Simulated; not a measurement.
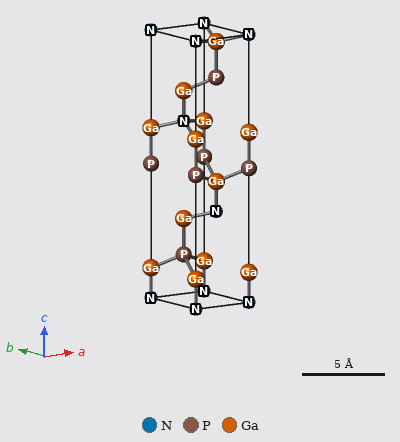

*The structure (ball-and-stick view of the cell 3 times as large as that of the calculation, set on its symmetry axes, seen at an oblique angle).*

Near neighbours in the crystal (not all of them lie inside the picture): N has 4 Ga at 1.95 to 2.11 Å; P has 4 Ga at 2.25 to 2.34 Å; Ga has 3 N at 2.11 Å and 1 P at 2.34 Å; Ga has 1 N at 1.95 Å and 3 P at 2.25 Å.

**Single-point calculation, with input and output: Ga2PN**

- system: Ga2PN (R3m, 4 atoms in the cell)
- method: DFT, HSE06, plane waves, PAW

The structure was built on a prototype by a generator; it need not be a known phase. The geometry comes from this level: r2SCAN.

### The input
```yaml
crystal:
  lattice:
    - [1.7612221345, 1.0168420734, 5.8167776007]
    - [-1.7612221345, 1.0168420734, 5.8167776007]
    - [0.0, -2.0336841469, 5.8167776007]
  atoms:
    - { symbol: "N", position: [0.0007122857, 0.0007122857, 0.0007122857] }
    - { symbol: P, position: [0.5012177282, 0.5012177282, 0.5012177282] }
    - { symbol: Ga, position: [0.6353887919, 0.6353887919, 0.6353887919] }
    - { symbol: Ga, position: [0.1126811942, 0.1126811942, 0.1126811942] }
kpoints:
  mp_grid: { grid: [4, 4, 4] }
hamiltonian:
  xc: hse06
scf:
  occupations: { method: fermi_dirac, width: 0.02 }
  n_extra_bands: 5
  exx: { q_mesh: [3, 3, 3] }
output:
  forces: true
  stress: true
  eigenvalues: true
```

Machine: 4 CPU threads, shared host.

Launched with:
```bash
dft run input.yaml --threads 4 --pin off --max-ram 3686MiB --backend cpu --events-out ev --progress --plain --runs-dir out
```

### Log
```
Error: invalid value for `scf.exx.q_mesh`: must divide elementwise kpoints.mp_grid.grid
```

### What the run reported

```tsv
quantity	value
outcome	refused by the program
space group (tolerance 0.01 Å)	R3m (160)
```

### What went wrong

Some settings of this run were drawn to be unusual or wrong. The program refused the input: “invalid value for `scf.exx.q_mesh`: must divide elementwise kpoints.mp_grid.grid”

Cost: the run behind this (4 atoms in its input) lasted 0.83 s of wall time on 4 threads (processor not recorded). The program was a development build.
